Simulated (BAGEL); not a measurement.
# HF/6-31G(d) (density fitting with cc-pvqz-jkfit, spherical functions) run of Si3NH9 (trisilylamine)

Aim: the vertical ionisation energy of Si3NH9 (trisilylamine) at HF/6-31G* (density fitting with cc-pvqz-jkfit, spherical functions), from 2 runs. 

The calculation is run with BAGEL 1.2.2.

2 further runs of the same task are left out: 2 set aside as unsound or not needed.

**1. Starting point**

Si3NH9: 13 atoms, total charge 0, spin state singlet. SMILES: `[SiH3]N([SiH3])[SiH3]`. Geometry: relaxed at PBE0-D4/def2-TZVP.

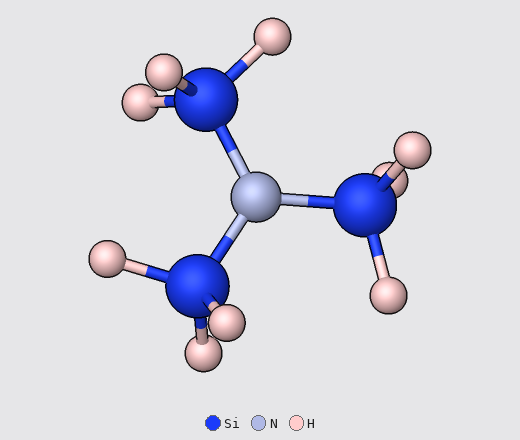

The structure, seen from a chosen angle (silicon blue, nitrogen light blue, hydrogen pink).

**2. The energy at HF/6-31G(d) (density fitting with cc-pvqz-jkfit, spherical functions)**

The input, input.json:

```json
{ "bagel": [

{
  "title": "molecule",
  "basis": "6-31gs.json",
  "df_basis": "cc-pvqz-jkfit",
  "angstrom": "true",
  "geometry": [
    { "atom": "Si", "xyz": [   -0.519450,    1.440730,   -0.815850 ] },
    { "atom": "N", "xyz": [   -0.000690,   -0.000090,    0.000350 ] },
    { "atom": "Si", "xyz": [    0.784860,    0.112060,    1.543580 ] },
    { "atom": "Si", "xyz": [   -0.265590,   -1.552910,   -0.727470 ] },
    { "atom": "H", "xyz": [   -1.148110,    1.019270,   -2.096710 ] },
    { "atom": "H", "xyz": [   -1.512750,    2.195720,   -0.007190 ] },
    { "atom": "H", "xyz": [    0.625850,    2.343510,   -1.105390 ] },
    { "atom": "H", "xyz": [    0.020170,   -0.607680,    2.596110 ] },
    { "atom": "H", "xyz": [    2.158120,   -0.455830,    1.496860 ] },
    { "atom": "H", "xyz": [    0.862760,    1.555850,    1.894200 ] },
    { "atom": "H", "xyz": [   -1.713780,   -1.813530,   -0.940290 ] },
    { "atom": "H", "xyz": [    0.285610,   -2.575110,    0.202450 ] },
    { "atom": "H", "xyz": [    0.422990,   -1.661990,   -2.040670 ] }
  ]
},
{ "title": "hf", "charge": 0 },
{ "title": "print", "file": "orbitals.molden", "orbitals": "true" }

]}
```

The basis set 6-31G* is read from a file made from the Basis Set Exchange's data (not shown).

Command:

```
$ BAGEL_NUM_THREADS=1 BAGEL input.json > input.out
```

Standard output:

```text
* using 1 threads per process

  ===============================================================
  ===============================================================

  *** Geometry ***

  { "atom" : "Si", "xyz" : [     -0.981618,      2.722585,     -1.541733 ] },
  { "atom" : "N", "xyz" : [     -0.001304,     -0.000170,      0.000661 ] },
  { "atom" : "Si", "xyz" : [      1.483170,      0.211763,      2.916943 ] },
  { "atom" : "Si", "xyz" : [     -0.501892,     -2.934575,     -1.374719 ] },
  { "atom" : "H", "xyz" : [     -2.169613,      1.926141,     -3.962208 ] },
  { "atom" : "H", "xyz" : [     -2.858683,      4.149309,     -0.013587 ] },
  { "atom" : "H", "xyz" : [      1.182685,      4.428592,     -2.088884 ] },
  { "atom" : "H", "xyz" : [      0.038116,     -1.148349,      4.905937 ] },
  { "atom" : "H", "xyz" : [      4.078256,     -0.861394,      2.828655 ] },
  { "atom" : "H", "xyz" : [      1.630380,      2.940130,      3.579519 ] },
  { "atom" : "H", "xyz" : [     -3.238575,     -3.427075,     -1.776891 ] },
  { "atom" : "H", "xyz" : [      0.539725,     -4.866253,      0.382575 ] },
  { "atom" : "H", "xyz" : [      0.799335,     -3.140706,     -3.856307 ] },

  Number of auxiliary basis functions:     1009

  Since a DF basis is specified, we compute 2- and 3-index integrals:
    o Being stored without compression. Storage requirement is 0.060 GB

  Number of basis functions:       86
  Number of electrons      :       58

    * METHOD: MOLECULE                             1.39

  *** RHF ***

  === Nuclear Repulsion ===
   292.4862625532

      * DIIS with orbital gradients will be used.

  === RHF iteration (6-31gs.json) ===
      0       -926.29719179          0.01691844           0.27
      1       -926.41703718          0.01133722           0.26
      2       -926.48353676          0.00148659           0.25
      3       -926.48559450          0.00012798           0.25
      4       -926.48561356          0.00002447           0.26
      5       -926.48561454          0.00000584           0.27
      6       -926.48561460          0.00000171           0.26
      7       -926.48561460          0.00000021           0.26
      8       -926.48561460          0.00000004           0.25
      9       -926.48561460          0.00000001           0.26
     10       -926.48561460          0.00000001           0.26
    * SCF iteration converged.

    * Permanent dipole moment:
           (   -0.000365,     0.000176,    -0.000294) a.u.

    * METHOD: HF                                   3.31

    * METHOD: PRINT                                0.02

  ===============================================================
```

It took 5.1 s on 1 thread of Arm Neoverse V1, shared host; peak memory 0.24 GiB.

**3. The doublet cation at the same level**

The input, hf.json:

```json
{ "bagel" : [

{
  "title" : "molecule",
  "basis" : "6-31gs.json",
  "df_basis" : "cc-pvqz-jkfit",
  "angstrom" : "true",
  "geometry" : [
    { "atom" : "Si", "xyz" : [      -0.519450,       1.440730,      -0.815850 ] },
    { "atom" : "N", "xyz" : [      -0.000690,      -0.000090,       0.000350 ] },
    { "atom" : "Si", "xyz" : [       0.784860,       0.112060,       1.543580 ] },
    { "atom" : "Si", "xyz" : [      -0.265590,      -1.552910,      -0.727470 ] },
    { "atom" : "H", "xyz" : [      -1.148110,       1.019270,      -2.096710 ] },
    { "atom" : "H", "xyz" : [      -1.512750,       2.195720,      -0.007190 ] },
    { "atom" : "H", "xyz" : [       0.625850,       2.343510,      -1.105390 ] },
    { "atom" : "H", "xyz" : [       0.020170,      -0.607680,       2.596110 ] },
    { "atom" : "H", "xyz" : [       2.158120,      -0.455830,       1.496860 ] },
    { "atom" : "H", "xyz" : [       0.862760,       1.555850,       1.894200 ] },
    { "atom" : "H", "xyz" : [      -1.713780,      -1.813530,      -0.940290 ] },
    { "atom" : "H", "xyz" : [       0.285610,      -2.575110,       0.202450 ] },
    { "atom" : "H", "xyz" : [       0.422990,      -1.661990,      -2.040670 ] }
  ]
},

{
  "title" : "uhf",
  "charge" : 1,
  "nopen" : 1
},

{
  "title" : "print",
  "file" : "orbitals.molden",
  "orbitals" : "true"
}

]}
```

The basis set 6-31G* is read from a file made from the Basis Set Exchange's data (not shown).

Command:

```
$ BAGEL_NUM_THREADS=1 BAGEL hf.json > hf.out
```

Standard output:

```text
* using 1 threads per process

  ===============================================================
  ===============================================================

  *** Geometry ***

  { "atom" : "Si", "xyz" : [     -0.981618,      2.722585,     -1.541733 ] },
  { "atom" : "N", "xyz" : [     -0.001304,     -0.000170,      0.000661 ] },
  { "atom" : "Si", "xyz" : [      1.483170,      0.211763,      2.916943 ] },
  { "atom" : "Si", "xyz" : [     -0.501892,     -2.934575,     -1.374719 ] },
  { "atom" : "H", "xyz" : [     -2.169613,      1.926141,     -3.962208 ] },
  { "atom" : "H", "xyz" : [     -2.858683,      4.149309,     -0.013587 ] },
  { "atom" : "H", "xyz" : [      1.182685,      4.428592,     -2.088884 ] },
  { "atom" : "H", "xyz" : [      0.038116,     -1.148349,      4.905937 ] },
  { "atom" : "H", "xyz" : [      4.078256,     -0.861394,      2.828655 ] },
  { "atom" : "H", "xyz" : [      1.630380,      2.940130,      3.579519 ] },
  { "atom" : "H", "xyz" : [     -3.238575,     -3.427075,     -1.776891 ] },
  { "atom" : "H", "xyz" : [      0.539725,     -4.866253,      0.382575 ] },
  { "atom" : "H", "xyz" : [      0.799335,     -3.140706,     -3.856307 ] },

  Number of auxiliary basis functions:     1009

  Since a DF basis is specified, we compute 2- and 3-index integrals:
    o Being stored without compression. Storage requirement is 0.060 GB

  Number of basis functions:       86
  Number of electrons      :       58

    * METHOD: MOLECULE                             1.38

  *** Open-shell HF ***

  === Nuclear Repulsion ===
   292.4862625532

      * DIIS with orbital gradients will be used.

  === UHF iteration (6-31gs.json) ===
      0       -925.96242057          0.02740254           0.50
      1       -926.09519685          0.01864492           0.50
      2       -926.13222186          0.01207986           0.49
      3       -926.15714312          0.00276498           0.49
      4       -926.16367476          0.00102116           0.50
      5       -926.16489842          0.00012888           0.49
      6       -926.16497310          0.00003216           0.49
      7       -926.16499667          0.00001091           0.50
      8       -926.16500353          0.00000720           0.49
      9       -926.16500838          0.00000161           0.50
     10       -926.16500864          0.00000043           0.49
     11       -926.16500865          0.00000021           0.49
     12       -926.16500866          0.00000006           0.50
     13       -926.16500866          0.00000002           0.50
     14       -926.16500866          0.00000001           0.49
    * SCF iteration converged.

    * S^2 (UHF) is 0.7640

    * Permanent dipole moment:
           (   -0.000006,     0.000222,    -0.000348) a.u.

    * METHOD: UHF                                  7.88

    * METHOD: PRINT                                0.02

  ===============================================================
```

Run time: 9.6 s. Hardware: 1 thread of Arm Neoverse V1, shared host; peak memory 0.24 GiB.

**4. Outcome**

Level: HF/6-31G* (density fitting with cc-pvqz-jkfit, spherical functions).

| quantity | value |
| --- | --- |
| singlet Si3NH9: total energy | -926.48561 Eh |
| singlet Si3NH9: dipole moment | 0.00 D |
| singlet Si3NH9: HOMO energy | -10.71 eV |
| singlet Si3NH9: LUMO energy | 3.29 eV |
| singlet Si3NH9: HOMO–LUMO gap | 14.01 eV |
| doublet cation: total energy | -926.16501 Eh |
| doublet cation: ⟨S²⟩ | 0.764 |
| vertical ionisation energy (to the doublet cation) | 8.724 eV |

**Reading.** Removing an electron at fixed nuclei costs 8.72 eV (201 kcal/mol). −ε(HOMO) before ionisation, 10.71 eV, is 1.99 eV above this ionisation energy.
